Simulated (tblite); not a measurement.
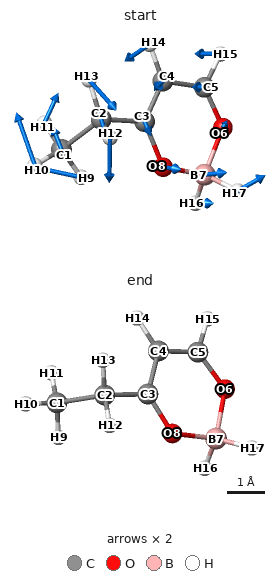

The structure of C$_{5}$H$_{9}$BO$_{2}$ before (top) and after (bottom) a relaxation, at one scale. The blue arrows give the displacements, magnified 2 times.

Style: ball-and-stick. Shown at a tilt.

All numbers below come from GFN2-xTB geometry optimisation, gas phase (tblite). 

Q: Summarise the run.

A: The energy falls by 0.797 eV in 125 geometry steps. The atom that moves furthest after the best rigid fit is H10 (0.77 Å). By element the largest moves are H 0.77 Å, B 0.35 Å, C 0.34 Å, O 0.34 Å. Some distances before and after: C3–O8 1.367 → 1.263 Å, C3–C4 1.319 → 1.402 Å, B7–O8 1.468 → 1.543 Å, C4–C5 1.450 → 1.384 Å. Bond angles that change, for instance: C2–C1–H11 104.3° → 110.7°, H16–B7–H17 109.6° → 115.8°, H10–C1–H11 113.9° → 108.6°. Among other motions, torsion angles change about C2–C3 by about 40°, C1–C2 by about 25°.

Cost: the GFN2-xTB geometry optimisation behind this (17 atoms in its input) took 0.56 s (wall time) on one thread of Arm Neoverse V2, with a peak memory of 0.18 GiB. The host was shared, so the time is rough.
